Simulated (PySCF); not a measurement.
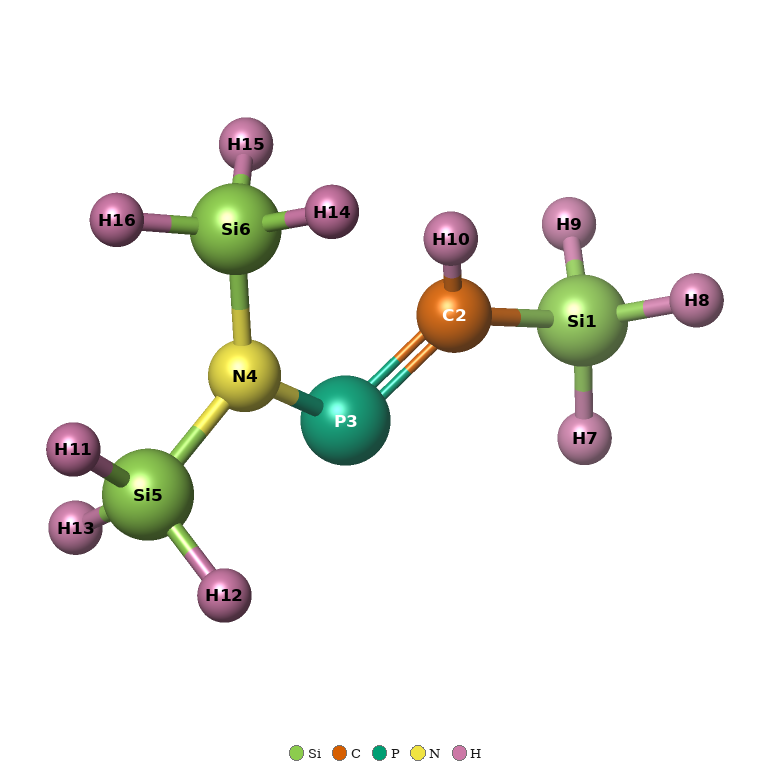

The computed structure is the end point of a GFN2-xTB optimisation. No frequency run is at hand to confirm it as a minimum. Properties computed with B3LYP/pcJ-1 indirect spin-spin coupling, non-relativistic, gas phase (PySCF 2.14.0). Isotopes: 13C, 1H, 15N, 31P, 29Si.

Give the spin–spin coupling constants of these pairs, with the number of bonds between them: Si1/H8, Si5/H12, Si6/H16, Si6/H14, C2/N4, N4/H13, N4/H16, P3/H16, P3/H15, P3/H9, Si5/H14.

| pair | bonds apart | J (Hz) |
| --- | --- | --- |
| Si1, H8 | 1 | −214.8 |
| Si5, H12 | 1 | −232.2 |
| Si6, H16 | 1 | −222.3 |
| Si6, H14 | 1 | −229.4 |
| C2, N4 | 2 | 0.7 |
| N4, H13 | 2 | −4.0 |
| N4, H16 | 2 | −5.7 |
| P3, H16 | 3 | 0.6 |
| P3, H15 | 3 | 4.0 |
| P3, H9 | 3 | 18.2 |
| Si5, H14 | 3 | −1.1 |

The geometry is semi-empirical. Around P, Si such bond lengths and angles can be off by a tenth of an ångström or more and by several degrees, and values that hang on the shape move with them.

Cost: the B3LYP/pcJ-1 indirect spin-spin coupling run behind this (16 atoms in its input) took 3.4 min on one thread (processor not recorded).
